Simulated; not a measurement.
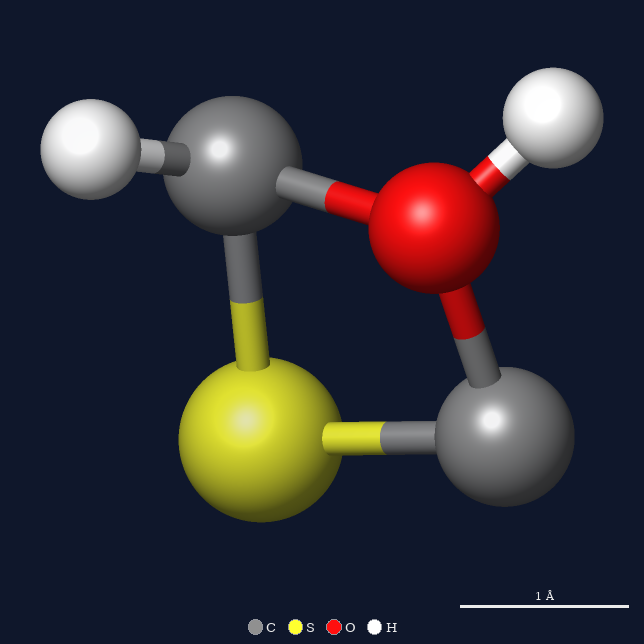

Rendered structure (ball-and-stick style).

> Which formula does it have?

C₂H₂OS, 6 atoms: 2 carbon, 2 hydrogen, 1 oxygen and 1 sulfur.

> How many bonds of each kind are drawn?

2 C–S, 2 C–O, 1 O–H, 1 C–H. Sticks follow a distance rule.

> How many atoms are distinct by symmetry?

6: 1 C, 1 C, 1 S, 1 O, 1 H, 1 H.

> What is the point group of this geometry?

C1.

More results for the same structure follow; atom numbers are the same in all pictures, views and colours differ. The geometry was computed by an optimisation with PBE0-D4/def2-TZVP. No frequency run is at hand to confirm it as a minimum.

## Shape

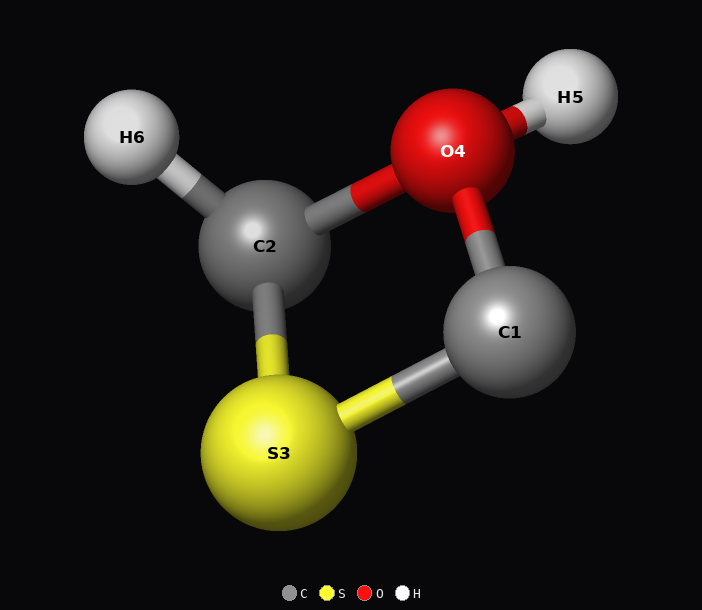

Atoms carry their numbers in the input. No frequency run is at hand to confirm it as a minimum.

List the bonds and their lengths.

| bond | length (Å) |
| --- | --- |
| C1–S3 | 1.690 |
| C1–O4 | 1.474 |
| C2–S3 | 1.773 |
| C2–O4 | 1.527 |
| C2–H6 | 1.095 |
| O4–H5 | 0.971 |

## Dipole moment

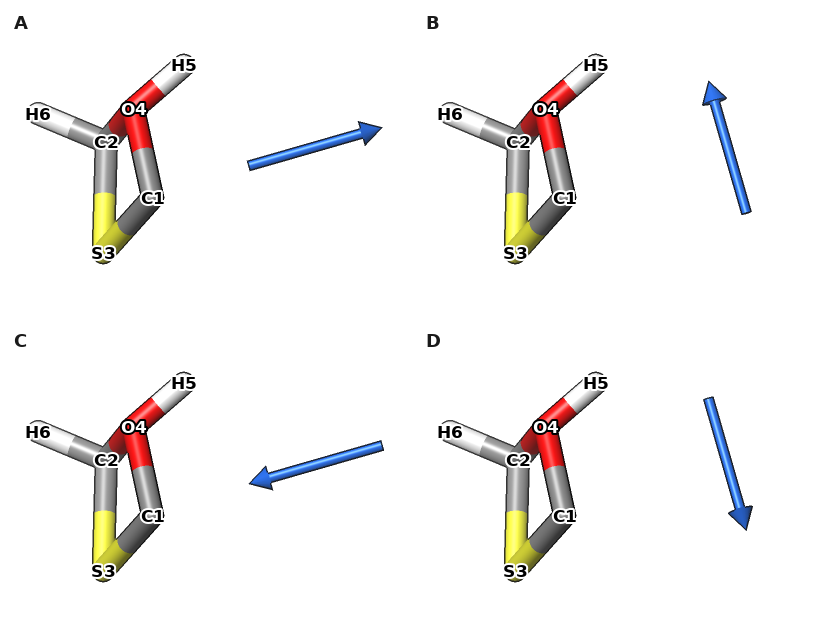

The same molecule four times, each with an arrow. No frequency run is at hand to confirm it as a minimum. Method: RKS PBE0-D4/def2-TZVP.

> Which arrow points along the dipole moment, from the negative to the positive end?

B. The dipole moment is 2.01 D; it points from the side of S3 to the side of H6 (the outermost atoms at the two ends).

## Electronic properties

No frequency run is at hand to confirm it as a minimum. Properties computed with RKS PBE0-D4/def2-TZVPP.

Predict the main results.

- HOMO energy (Kohn–Sham orbital): −6.21 eV
- LUMO energy (Kohn–Sham orbital): −1.83 eV
- HOMO–LUMO gap: 4.38 eV

## Charges

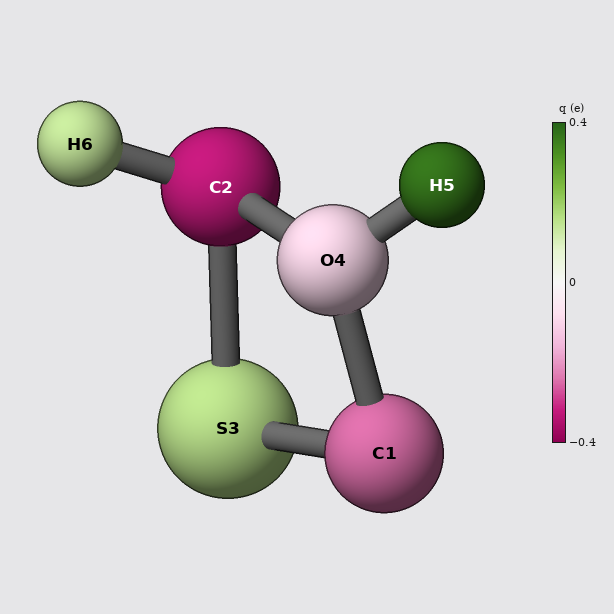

Atoms are coloured by their Mulliken charges. No frequency run is at hand to confirm it as a minimum. Method: RKS PBE0-D4/def2-TZVP.

> Which atom carries the highest charge (most positive or least negative)?

H5 (0.37 e).

> And the lowest?

C2 (−0.32 e).

Give the Mulliken charges atom by atom.

```tsv
atom	value (e)
C1	−0.25
C2	−0.32
S3	0.15
O4	−0.09
H5	0.37
H6	0.14
```

Mulliken values depend strongly on the basis set and can even reverse the polarity of a bond.

Wall-clock times with 6 atoms in the input: PBE0-D4/def2-TZVPP, 2.5 s; PBE0-D4/def2-TZVP, 28 s. They ran on 2 threads of Arm Neoverse V1. Launch command: `dft run in.yaml --threads 2 --pin off --events-out ev --progress --plain --max-ram 4352MiB`. Each time covers all that its run computed. The hosts were shared, so the times are rough. The program was a development build.
